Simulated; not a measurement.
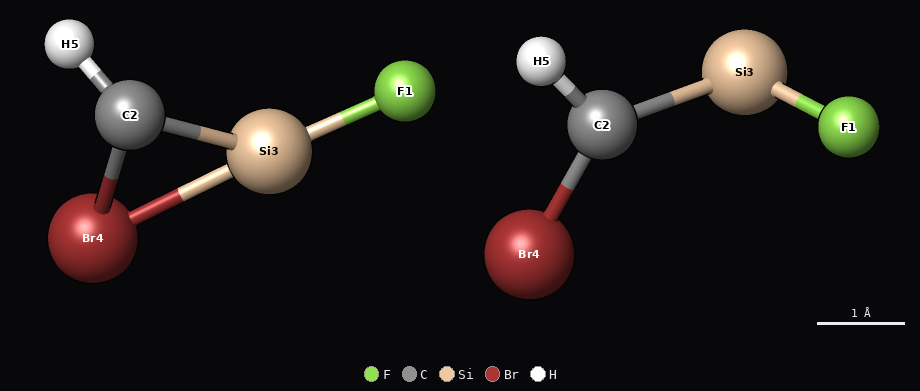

Two geometries of CHBrFSi (charge +1), drawn at one scale. One is the start of a relaxation, the other its converged end. A ball-and-stick model, seen at a tilt.

Theory: RKS PBE-D4/def2-SVP. Set-up: force threshold 0.03 eV/Å; at most 250 steps.

**Which geometry has the lower energy?**

The right one is the relaxed one. The atom that moves furthest after the best rigid fit is Si3 (1.03 Å). Largest moves by element: Si 1.03 Å, F 0.63 Å, C 0.57 Å, Br 0.53 Å, H 0.28 Å. Some distances before and after: Si3–Br4 2.327 → 3.258 Å, C2–Br4 2.126 → 1.806 Å, F1–Si3 1.710 → 1.616 Å, C2–Si3 1.924 → 1.951 Å. Bonds break: Si3–Br4 (2.33 → 3.26 Å). Among the angles between lasting bonds that change: Si3–C2–Br4 69.9° → 120.2°, F1–Si3–C2 132.3° → 105.0°, Br4–C2–H5 103.1° → 112.3°. After 15 accepted moves (17 points after the start) the energy has fallen by 2.137 eV. Largest force component: 3.2 eV/Å at the start, 0.012 eV/Å at the end. The line search rejected the trial steps at points 12, 16 of the run, counted from 0.

Time and hardware: a run of the calculation behind this (5 atoms in its input) took 30 s of wall time on 2 threads of Intel Xeon Platinum 8259CL. The command was `dft run in.yaml --threads 2 --pin off --events-out ev --progress --plain --max-ram 4352MiB`. The host was shared, and the program was a development build.
